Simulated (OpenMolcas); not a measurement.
# Single-point calculation of GeH2Cl (part 1 of 2)

- system: GeH2Cl, multiplicity 2, SMILES [Cl][GeH2]
- method: CASPT2/ANO-RCC-VTZP, DKH2, PCM solvent toluene (OpenMolcas 26.06)

The geometry comes from this level: PBE0-D4/def2-TZVP.

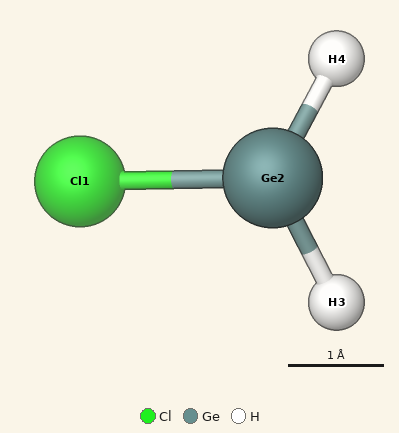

Figure 1. The structure as given in the input (ball-and-stick view, seen on its broad side; atoms are numbered from 1 in the order of the input). Sticks mark near contacts. Bond lengths as drawn: Cl–Ge 2.16 Å and Ge–H 1.55 Å.

**Input**
```
&GATEWAY
 Coord = mol.xyz
 Basis = ANO-RCC-VTZP
 Group = NoSym
 RICD
 RF-Input
 PCM-Model
 Solvent=toluene
 End of RF-Input

&SEWARD

&RASSCF
 FileOrb = $CurrDir/step2.RasOrb
 Spin = 2
 Nactel = 5 0 0
 Inactive = 23
 Ras2 = 5
 OrbListing = Nothing

&CASPT2
 IPEA = 0.25
 Shift = 0.3
 RFPert
```

**File mol.xyz**
```
4

Cl    -1.562900     0.305200     0.993500
Ge     0.106700    -0.451100    -0.141600
H      0.072700     0.259600    -1.514200
H      1.383400    -0.113700     0.662300
```

Launched with:
```bash
export MOLCAS_MEM=1860
pymolcas step5.input > step5.log
```

**The program's output**
```
--- Start Module: gateway ---

                                              &GATEWAY

                       available to each process: 1.9 GB of memory, 1 thread

++    Symmetry information:
      ---------------------

                    Character Table for C1

                             E
                    a        1  x, y, xy, Rz, z, xz, Ry, yz, Rx, I
--

++    Basis set information:
      ----------------------

      Basis set label: CL.ANO-RCC...5S4P2D1F.

      Electronic valence basis set:
      ------------------
      Associated Effective Charge  17.000000 au
      Associated Actual Charge     17.000000 au
      Nuclear Model: Point charge

      Shell  nPrim  nBasis  Cartesian Spherical Contaminant
         s      17       5        X
         p      12       4        X
         d       5       2                 X
         f       4       1                 X

      Basis set label: GE.ANO-RCC...6S5P3D1F.

      Electronic valence basis set:
      ------------------
      Associated Effective Charge  32.000000 au
      Associated Actual Charge     32.000000 au
      Nuclear Model: Point charge

      Shell  nPrim  nBasis  Cartesian Spherical Contaminant
         s      20       6        X
         p      17       5        X
         d      11       3                 X
         f       5       1                 X

      Basis set label: H.ANO-RCC...3S2P1D.

      Electronic valence basis set:
      ------------------
      Associated Effective Charge   1.000000 au
      Associated Actual Charge      1.000000 au
      Nuclear Model: Point charge

      Shell  nPrim  nBasis  Cartesian Spherical Contaminant
         s       8       3        X
         p       4       2        X
         d       3       1                 X
--

++    Molecular structure info:
      -------------------------

                    ************************************************
                    **** Cartesian Coordinates / bohr, angstrom ****
                    ************************************************

     Center  Label                x              y              z                     x              y              z
        1      CL1             -2.953453       0.576744       1.877443             -1.562900       0.305200       0.993500
        2      GE2              0.201634      -0.852455      -0.267585              0.106700      -0.451100      -0.141600
        3      H3               0.137383       0.490573      -2.861423              0.072700       0.259600      -1.514200
        4      H4               2.614247      -0.214862       1.251566              1.383400      -0.113700       0.662300

                    ***************************************
                    *    InterNuclear Distances / bohr    *
                    ***************************************

               1 CL1           2 GE2           3 H3            4 H4
    1 CL1      0.000000
    2 GE2      4.074105        0.000000
    3 H3       5.658405        2.921618        0.000000
    4 H4       5.658414        2.921480        4.852749        0.000000

                    *******************************************
                    *    InterNuclear Distances / angstrom    *
                    *******************************************

               1 CL1           2 GE2           3 H3            4 H4
    1 CL1      0.000000
    2 GE2      2.155923        0.000000
    3 H3       2.994299        1.546053        0.000000
    4 H4       2.994304        1.545981        2.567964        0.000000

                    **************************************
                    *    Valence Bond Angles / degree    *
                    **************************************
                          Atom centers                 Phi
                      3 H3       2 GE2      4 H4       112.30
--

            Nuclear Potential Energy            161.64727623 au

--- Stop Module: gateway /rc=_RC_ALL_IS_WELL_ ---
--- Module gateway spent 7 seconds ---

--- Start Module: seward ---

                                              &SEWARD

                       available to each process: 1.9 GB of memory, 1 thread

               SEWARD will generate:
                  Multipole Moment integrals up to order  2
                  Kinetic Energy integrals
                  Nuclear Attraction integrals (point charge)
                  One-Electron Hamiltonian integrals
                  Velocity integrals
                  Relativistic Douglas-Kroll-Hess integrals:
                    - Parametrization         : EXP
                    - DKH order of Hamiltonian: 2
                    - DKH order of Properties : 0
                         - multipole moment operators
                         - electric potential operators
                         - contact operators
                  Reaction Field integrals (PCM)
                  Orbital angular momentum around ( -0.7718  -0.3838   0.3990 )
                  Velocity quadrupole around ( -0.7718  -0.3838   0.3990 )
                  Atomic mean-field integrals
                  RI decomposed two-electron repulsion integrals stored Cholesky style
                   - acCD auxiliary basis
                   - CD Threshold:   1.00E-04

                   Integrals are discarded if absolute value <: 1.00E-14
                   Integral cutoff threshold is set to       <: 1.00E-16

            Nuclear Potential Energy            161.64727623 au

      Basis set specifications :
      Symmetry species         a
      Basis functions          105

--- Stop Module: seward /rc=_RC_ALL_IS_WELL_ ---
--- Module seward spent 7 seconds ---

--- Start Module: rasscf ---

                                              &RASSCF

                       available to each process: 1.9 GB of memory, 1 thread

      Header of the ONEINT file:
      --------------------------

      OrdInt status: non-squared

      Cartesian coordinates in angstrom:
      -----------------------------------------------------
      No.  Label        X            Y            Z
      -----------------------------------------------------
       1   CL1       -1.56290000   0.30520000   0.99350000
       2   GE2        0.10670000  -0.45110000  -0.14160000
       3   H3         0.07270000   0.25960000  -1.51420000
       4   H4         1.38340000  -0.11370000   0.66230000
      -----------------------------------------------------
      Nuclear repulsion energy =  161.64727623

++    Wave function specifications:
      -----------------------------

      Number of closed shell electrons          46
      Number of electrons in active shells       5
      Max number of holes in RAS1 space          0
      Max nr of electrons in RAS3 space          0
      Number of inactive orbitals               23
      Number of active orbitals                  5
      Number of secondary orbitals              77
      Spin quantum number                      0.5
      State symmetry                             1
--

++    Orbital specifications:
      -----------------------

      Symmetry species                           1
                                                 a
      Frozen orbitals                            0
      Inactive orbitals                         23
      Active orbitals                            5
      RAS1 orbitals                              0
      RAS2 orbitals                              5
      RAS3 orbitals                              0
      Secondary orbitals                        77
      Deleted orbitals                           0
      Number of basis functions                105
--

++    CI expansion specifications:
      ----------------------------

      Number of CSFs                            75
      Number of determinants                   100
      Number of root(s) required                 1
      Root chosen for geometry opt.              1
      CI root used                               1

      highest root included in the CI            1
      max. size of the explicit Hamiltonian     75
--

++    Optimization specifications:
      ----------------------------

      RASSCF algorithm: LK RI/DF
      Maximum number of macro iterations       200
      Maximum number of SX iterations          100
      Threshold for RASSCF energy            1.000E-08
      Threshold for max MO rotation          1.000E-01
      Threshold for max BLB element          1.000E-04
      Level shift parameter                  5.000E-01
      Make Quasi-Newton update

      Polarizable Continuum Model (PCM) activated
      Solvent: toluene
      Version: Dielectric
      Average area for surface element on the cavity boundary: 0.4000 angstrom^2
      Minimum radius for added spheres: 0.2000 angstrom
      Calculation type: equilibrium

      Reaction field from state:            1
--

      The MO-coefficients are taken from the file:
      step2.RasOrb
      Title: RASSCF average (pseudo-natural) orbitals

      Total molecular charge    0.00

      ************************************************************************************************************************
      *                                            Wave function control section                                             *
      ************************************************************************************************************************

                                         RASSCF iterations: Energy and convergence statistics
                                         ----------------------------------------------------

          iter iter root      energy       change     param      element    value   shift minimum  type update hh:mm:ss
 Nr of preliminary CI iterations:   1
      Total energies have been shifted. Add                -2000.00 au
        1   1    7    1  -559.17174611    0.00E+00   1.91E-03   24  31 1 -2.79E-03*  0.28   0.00    SX    NO    0:00:02
        2   1    7    1  -559.17181481   -6.87E-05* -1.24E-03   24  31 1 -1.50E-03*  0.28   0.00    SX    NO    0:00:01
        3   1    6    1  -559.17183329   -1.85E-05* -1.06E-03   24  31 1 -8.92E-04*  0.28   0.00    SX    NO    0:00:02
        4   1    6    1  -559.17183931   -6.02E-06* -9.03E-04   24  31 1 -5.43E-04*  0.28   0.00    SX    NO    0:00:02
        5   1    6    1  -559.17184163   -2.32E-06* -9.70E-04   24  31 1 -3.43E-04*  0.28   2.08    LS   YES    0:00:02
        6   1    5    1  -559.17184299   -1.36E-06* -1.49E-03   24  31 1 -1.24E-04*  0.28   1.47    QN   YES    0:00:02
        7   1    5    1  -559.17184353   -5.36E-07*  1.49E-03   16  94 1 -1.11E-04*  0.28   1.28    QN   YES    0:00:02
        8   1    5    1  -559.17184378   -2.51E-07* -1.87E-03   19  95 1 -7.86E-05   0.28   1.47    QN   YES    0:00:02
        9   1    5    1  -559.17184396   -1.87E-07* -8.07E-04   24  31 1  5.21E-05   0.28   1.28    QN   YES    0:00:02
       10   1    5    1  -559.17184402   -5.63E-08* -3.71E-04   26  31 1 -2.43E-05   0.28   1.38    QN   YES    0:00:02
       11   1    4    1  -559.17184403   -1.63E-08* -1.47E-04   22  39 1  1.78E-05   0.28   1.78    QN   YES    0:00:02
       12   1    4    1  -559.17184404   -5.22E-09  -4.97E-05   24  31 1 -7.29E-06   0.28   1.34    QN   YES    0:00:01
      Convergence after 12 iterations
       13   1    4    1  -559.17184404   -1.05E-09  -4.97E-05   22  30 1  3.39E-06   0.28   1.34    QN   YES    0:00:02
```

The OpenMolcas run behind this (4 atoms in its input) took 58 s of wall time on one thread of AMD EPYC 7R43 (Zen 3). The host was shared with other jobs, which can slow a run.
